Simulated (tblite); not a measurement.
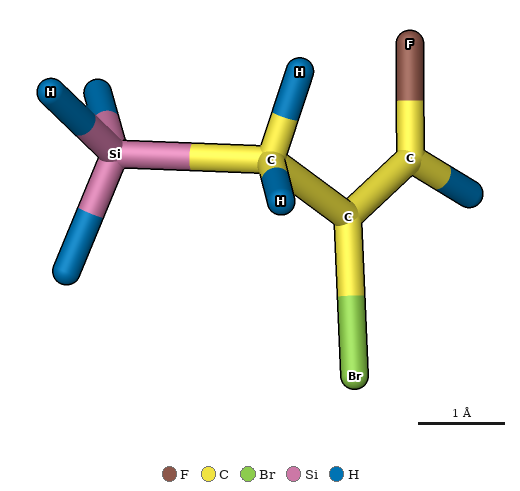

*The structure as given in the input (stick view, seen at a tilt).*

Bond lengths as drawn: Br–C 1.86 Å, C–C 1.34 to 1.52 Å, C–F 1.34 Å, C–H 1.08 to 1.10 Å, C–Si 1.88 Å and H–Si 1.49 Å.

# Run report: C3H6BrFSi, geometry relaxation

The run: geometry relaxation of C3H6BrFSi. Method and program: GFN2-xTB geometry optimisation, gas phase (tblite 0.8.0).

It belongs to a series of runs on one base structure; here: H on C replaced by F.

The input
```
{"job": {"kind": "relax", "xc": "GFN2-xTB", "basis": "xTB"}, "charge": 0, "multiplicity": 1}
F      2.020100     1.301000    -0.814400
C      2.003100     0.032200    -0.394700
C      0.990600    -0.491000     0.301400
Br     1.036800    -2.249400     0.904200
C     -0.236600     0.308700     0.697900
Si    -1.745500     0.072200    -0.395700
H      2.918300    -0.477000    -0.676300
H     -0.495700     0.094900     1.736000
H      0.016300     1.376600     0.681100
H     -2.848200     0.949800     0.080000
H     -1.437900     0.418200    -1.806900
H     -2.220200    -1.336900    -0.338700
```

The first line tells a small driver script what to run in tblite; the rest is the geometry in Å.

Command:
```bash
OMP_NUM_THREADS=1 python <driver script> task.json out
```

Output
```
step      E/eV     max force
  0    -544.10522    1.685
  1    -544.17705    0.662
  2    -544.19318    0.386
  3    -544.19903    0.275
  4    -544.20384    0.181
  5    -544.20824    0.158
  6    -544.21064    0.198
  7    -544.21342    0.124
  8    -544.21490    0.113
  9    -544.21630    0.111
 10    -544.21787    0.172
 11    -544.21951    0.154
 12    -544.22063    0.093
 13    -544.22140    0.079
 14    -544.22215    0.111
 15    -544.22300    0.136
 16    -544.22375    0.100
 17    -544.22435    0.066
 18    -544.22500    0.070
 19    -544.22592    0.119
 20    -544.22700    0.142
 21    -544.22783    0.094
 22    -544.22828    0.053
 23    -544.22857    0.043
 24    -544.22888    0.064
 25    -544.22922    0.062
 26    -544.22948    0.042
 27    -544.22964    0.044
 28    -544.22976    0.034
 29    -544.22985    0.026
 30    -544.22993    0.020
 31    -544.22999    0.019
 32    -544.23006    0.025
 33    -544.23012    0.025
 34    -544.23016    0.013
 35    -544.23017    0.007
```

Trajectory as extended XYZ (Å, eV, eV/Å), 9 of the 36 frames kept, from step=0 to step=35
```
12
Properties=species:S:1:pos:R:3:forces:R:3 step=0 energy=-544.10522
F     2.0201    1.3010   -0.8144   -0.2480   0.2570   0.0080
C     2.0031    0.0322   -0.3947    0.0720  -0.8040   0.2670
C     0.9906   -0.4910    0.3014   -0.5280   1.5970  -0.1010
Br    1.0368   -2.2494    0.9042    0.1390  -0.4860   0.0040
C    -0.2366    0.3087    0.6979    1.0300   0.1460   0.2920
Si   -1.7455    0.0722   -0.3957   -1.1110  -0.3380  -0.8050
H     2.9183   -0.4770   -0.6763   -0.1740  -0.1040   0.0520
H    -0.4957    0.0949    1.7360    0.0170  -0.1960  -0.0100
H     0.0163    1.3766    0.6811    0.1280  -0.1450  -0.0990
H    -2.8482    0.9498    0.0800    0.4090  -0.2050  -0.0330
H    -1.4379    0.4182   -1.8069    0.0410  -0.0890   0.4020
H    -2.2202   -1.3369   -0.3387    0.2250   0.3670   0.0220
12
Properties=species:S:1:pos:R:3:forces:R:3 step=4 energy=-544.20384
F     2.0075    1.3016   -0.8108   -0.0110   0.0010  -0.0150
C     2.0046    0.0200   -0.3888    0.0040   0.0630  -0.0030
C     0.9752   -0.4429    0.3082   -0.0780  -0.0940   0.1010
Br    1.0447   -2.2592    0.8949    0.0280   0.1200  -0.1320
C    -0.2284    0.3233    0.7033   -0.0590   0.0480  -0.0620
Si   -1.7781    0.0595   -0.4208    0.1420   0.0100   0.0810
H     2.9105   -0.4937   -0.6737   -0.1260  -0.1090   0.0440
H    -0.4931    0.0803    1.7335   -0.0250  -0.0410  -0.0280
H     0.0271    1.3821    0.6747    0.0000   0.0970  -0.0080
H    -2.8273    0.9418    0.0818    0.0210   0.0370   0.0660
H    -1.4322    0.4143   -1.7915    0.0800   0.0010  -0.0630
H    -2.2094   -1.3279   -0.3367    0.0230  -0.1330   0.0180
12
Properties=species:S:1:pos:R:3:forces:R:3 step=9 energy=-544.21630
F     2.0049    1.3018   -0.8144    0.0560   0.0300  -0.0250
C     1.9935    0.0262   -0.3825    0.0110   0.0220  -0.0580
C     0.9647   -0.4317    0.3151    0.0020   0.0010  -0.0060
Br    1.0502   -2.2464    0.8636   -0.0450  -0.0630  -0.0060
C    -0.2306    0.3389    0.7042   -0.1110  -0.0030   0.0040
Si   -1.7677    0.0522   -0.4208   -0.0100   0.0010  -0.0190
H     2.8763   -0.5234   -0.6630    0.0230  -0.0130  -0.0370
H    -0.5028    0.0754    1.7256   -0.0390   0.0640   0.0660
H     0.0251    1.3996    0.6749   -0.0310  -0.0020   0.0450
H    -2.8093    0.9432    0.0973    0.0520  -0.0420  -0.0050
H    -1.4103    0.4095   -1.7942    0.0250  -0.0350   0.0380
H    -2.1927   -1.3460   -0.3317    0.0670   0.0410   0.0030
12
Properties=species:S:1:pos:R:3:forces:R:3 step=13 energy=-544.22140
F     2.0203    1.3066   -0.8227    0.0110  -0.0450   0.0230
C     1.9855    0.0308   -0.3900   -0.0140  -0.0470   0.0060
C     0.9571   -0.4234    0.3135   -0.0040   0.0260   0.0400
Br    1.0396   -2.2511    0.8440   -0.0510   0.0540  -0.0280
C    -0.2403    0.3435    0.7112    0.0280   0.0220   0.0370
Si   -1.7610    0.0483   -0.4234    0.0090  -0.0010   0.0090
H     2.8590   -0.5376   -0.6664    0.0150   0.0350  -0.0610
H    -0.5197    0.0922    1.7347    0.0170  -0.0220   0.0170
H     0.0113    1.4050    0.6873    0.0010   0.0160  -0.0020
H    -2.7924    0.9365    0.1055   -0.0470   0.0060  -0.0140
H    -1.3907    0.3985   -1.7914    0.0190  -0.0080  -0.0250
H    -2.1674   -1.3503   -0.3283    0.0150  -0.0370  -0.0030
12
Properties=species:S:1:pos:R:3:forces:R:3 step=18 energy=-544.22500
F     2.0334    1.3009   -0.8211   -0.0270   0.0640   0.0080
C     1.9792    0.0247   -0.3951    0.0320   0.0480  -0.0070
C     0.9536   -0.4115    0.3226    0.0010  -0.0270  -0.0030
Br    1.0111   -2.2436    0.8238   -0.0390  -0.0420   0.0240
C    -0.2408    0.3548    0.7262   -0.0370   0.0150  -0.0360
Si   -1.7539    0.0447   -0.4224    0.0240   0.0050   0.0250
H     2.8482   -0.5411   -0.6891   -0.0190  -0.0570  -0.0120
H    -0.5247    0.0985    1.7480    0.0420   0.0010  -0.0110
H     0.0023    1.4175    0.6982    0.0230   0.0220   0.0220
H    -2.7948    0.9295    0.1027   -0.0070  -0.0390  -0.0500
H    -1.3705    0.3866   -1.7926   -0.0040  -0.0070   0.0410
H    -2.1419   -1.3618   -0.3273    0.0120   0.0170  -0.0010
12
Properties=species:S:1:pos:R:3:forces:R:3 step=22 energy=-544.22828
F     2.0374    1.3085   -0.8136    0.0080  -0.0120   0.0280
C     1.9781    0.0280   -0.3976   -0.0340  -0.0150  -0.0090
C     0.9533   -0.4034    0.3253   -0.0400  -0.0020  -0.0190
Br    0.9697   -2.2443    0.8113    0.0170   0.0350  -0.0100
C    -0.2361    0.3697    0.7357   -0.0200  -0.0070  -0.0050
Si   -1.7424    0.0407   -0.4153    0.0090   0.0000  -0.0010
H     2.8277   -0.5558   -0.7155   -0.0090   0.0140   0.0070
H    -0.5155    0.1040    1.7561    0.0190   0.0240   0.0060
H     0.0005    1.4350    0.7146    0.0410  -0.0330   0.0010
H    -2.8050    0.9124    0.0831   -0.0060  -0.0220  -0.0190
H    -1.3519    0.3740   -1.7837    0.0110   0.0140   0.0020
H    -2.1145   -1.3697   -0.3265    0.0050   0.0040   0.0200
12
Properties=species:S:1:pos:R:3:forces:R:3 step=26 energy=-544.22948
F     2.0401    1.3101   -0.8049   -0.0020   0.0100   0.0050
C     1.9709    0.0267   -0.4010   -0.0010   0.0040  -0.0070
C     0.9452   -0.4025    0.3211    0.0130  -0.0120  -0.0080
Br    0.9600   -2.2396    0.8056    0.0110  -0.0410  -0.0010
C    -0.2381    0.3737    0.7385    0.0240   0.0070   0.0180
Si   -1.7380    0.0393   -0.4141   -0.0230   0.0010  -0.0130
H     2.8181   -0.5583   -0.7223   -0.0080   0.0010   0.0050
H    -0.5086    0.1111    1.7612   -0.0160   0.0020   0.0200
H     0.0096    1.4352    0.7195    0.0080   0.0240  -0.0220
H    -2.8107    0.9019    0.0720   -0.0270   0.0080   0.0010
H    -1.3429    0.3733   -1.7804    0.0160   0.0110  -0.0120
H    -2.1042   -1.3716   -0.3212    0.0050  -0.0130   0.0140
12
Properties=species:S:1:pos:R:3:forces:R:3 step=31 energy=-544.22999
F     2.0400    1.3124   -0.7996   -0.0080  -0.0150   0.0050
C     1.9676    0.0265   -0.4029    0.0000  -0.0070   0.0150
C     0.9431   -0.4046    0.3203    0.0050   0.0020   0.0070
Br    0.9588   -2.2450    0.8021    0.0030   0.0100  -0.0150
C    -0.2374    0.3760    0.7410    0.0090  -0.0080  -0.0060
Si   -1.7386    0.0400   -0.4142    0.0020   0.0020   0.0060
H     2.8140   -0.5592   -0.7253   -0.0050   0.0060  -0.0040
H    -0.5076    0.1157    1.7652   -0.0030   0.0140  -0.0130
H     0.0154    1.4373    0.7165   -0.0100  -0.0150  -0.0070
H    -2.8190    0.8983    0.0664   -0.0010  -0.0040  -0.0050
H    -1.3363    0.3755   -1.7797    0.0000  -0.0010   0.0150
H    -2.0989   -1.3736   -0.3157    0.0070   0.0130   0.0020
12
Properties=species:S:1:pos:R:3:forces:R:3 step=35 energy=-544.23017
F     2.0386    1.3117   -0.7968   -0.0040   0.0010   0.0010
C     1.9668    0.0257   -0.4014    0.0040   0.0010   0.0020
C     0.9430   -0.4055    0.3222   -0.0010  -0.0030  -0.0060
Br    0.9585   -2.2470    0.7970   -0.0040   0.0010  -0.0020
C    -0.2370    0.3762    0.7411    0.0010   0.0000   0.0030
Si   -1.7382    0.0409   -0.4128   -0.0010  -0.0030   0.0000
H     2.8115   -0.5595   -0.7281    0.0030  -0.0010   0.0010
H    -0.5085    0.1205    1.7655   -0.0020   0.0010   0.0060
H     0.0160    1.4368    0.7134    0.0000   0.0030  -0.0050
H    -2.8227    0.8961    0.0633    0.0050   0.0000   0.0000
H    -1.3325    0.3761   -1.7767   -0.0010   0.0020   0.0010
H    -2.0944   -1.3727   -0.3126   -0.0020  -0.0030   0.0000
```

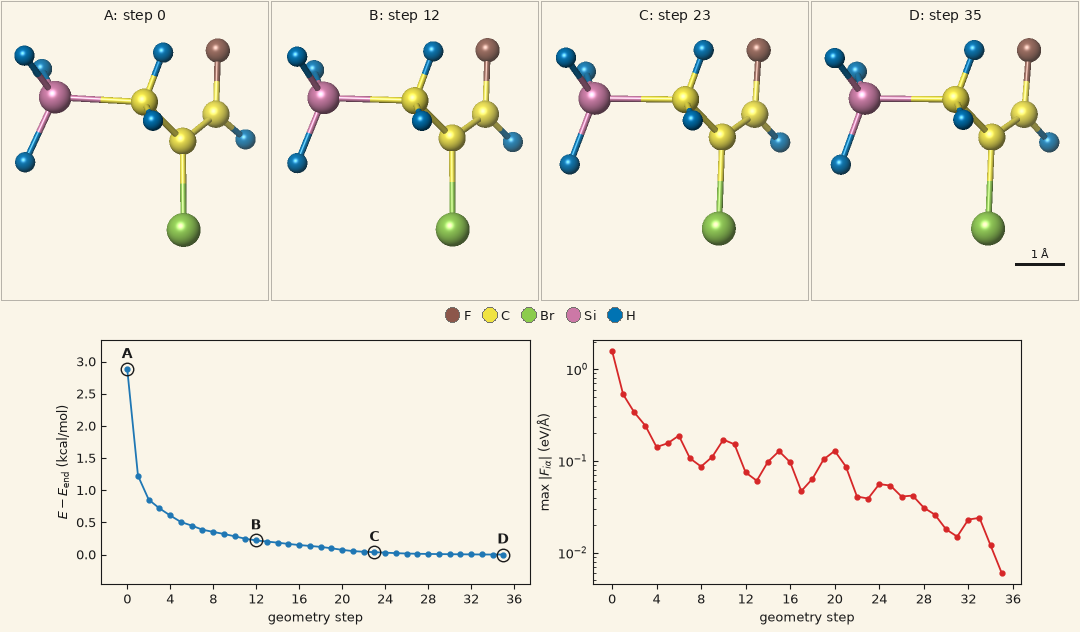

*Frames of the relaxation (ball-and-stick view, seen at a tilt) above the curves, on which the letters mark them (steps are counted from 0).*

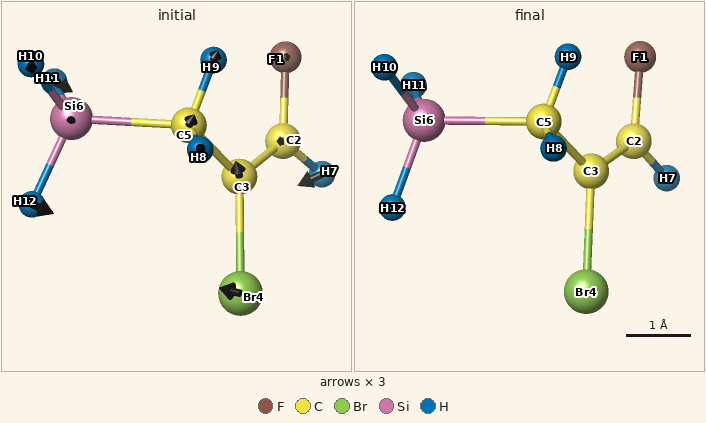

*Before (left) and after (right) the relaxation, at one scale (ball-and-stick view, seen at a tilt). The black arrows give the displacements, magnified 3 times.*

H7 moves most after the best rigid fit: 0.14 Å. Largest moves by element: H 0.14 Å, Br 0.13 Å, C 0.10 Å, Si 0.04 Å, F 0.03 Å. Among the contacts that change: C5–Si6 1.878 → 1.923 Å, C3–Br4 1.859 → 1.902 Å, C3–C5 1.517 → 1.476 Å, Si6–H10 1.487 → 1.461 Å. Among the angles that change: C2–C3–Br4 121.4° → 116.4°, C3–C5–Si6 115.5° → 111.2°, C2–C3–C5 122.9° → 126.9°. After 35 geometry steps the energy has fallen by 2.88 kcal/mol. The largest force component goes from 1.6 to 0.006 eV/Å. (Atoms are counted from 1 in the order of the input.)

Summary

- outcome: converged
- total energy: −544.2302 eV
- hardware: 1 CPU thread, shared host
- peak memory: 0.18 GiB

Cost: the GFN2-xTB geometry optimisation behind this (12 atoms in its input) took 0.35 s on one thread of Arm Neoverse N1. The machine was shared, so the time is rough.
